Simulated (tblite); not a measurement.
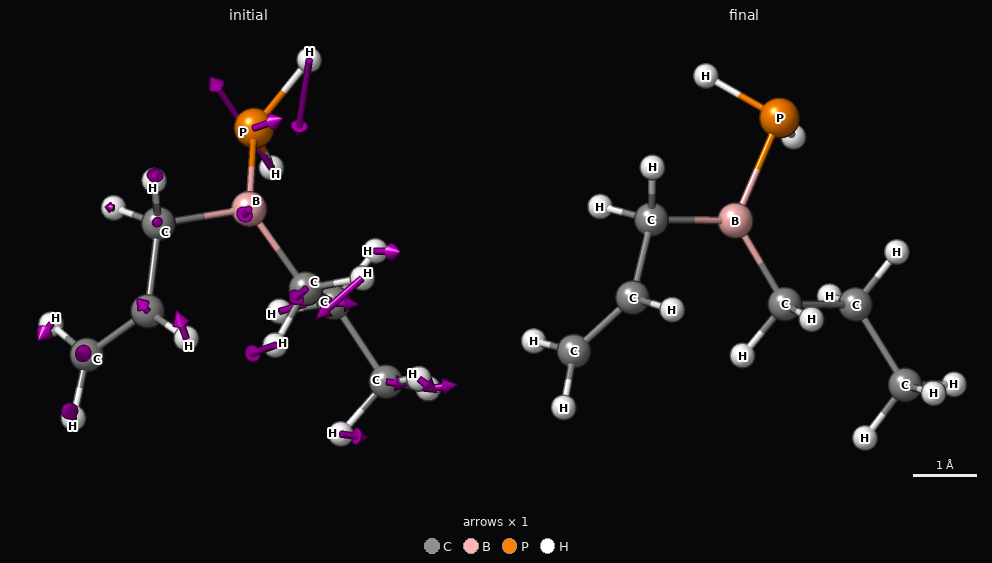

The structure of C₆H₁₄BP before (left) and after (right) a relaxation, at one scale. The purple arrows give the displacements, at their true length.

The picture is a ball-and-stick view, seen at a tilt.

All numbers below come from tblite, GFN2-xTB geometry optimisation, gas phase. 

What changed between the two?

Answer. An H atom moves most after the best rigid fit: 2.32 Å. Largest moves by element: H 2.32 Å, P 0.67 Å, C 0.55 Å, B 0.46 Å. Near-neighbour distances that change, for instance: H–P 1.457 → 1.383 Å, H–P 1.439 → 1.380 Å, B–P 1.926 → 1.891 Å, C–H 1.122 → 1.088 Å. Bond angles that change, for instance: H–P–H 113.0° → 94.9°, B–P–H 113.3° → 99.3°, B–P–H 110.9° → 99.0°. Among other motions, groups turn about C–C by about 20°. The energy falls by 1.801 eV in 194 geometry steps. The run took 1.8 s on 1 thread of Arm Neoverse V1, with other jobs on the host.
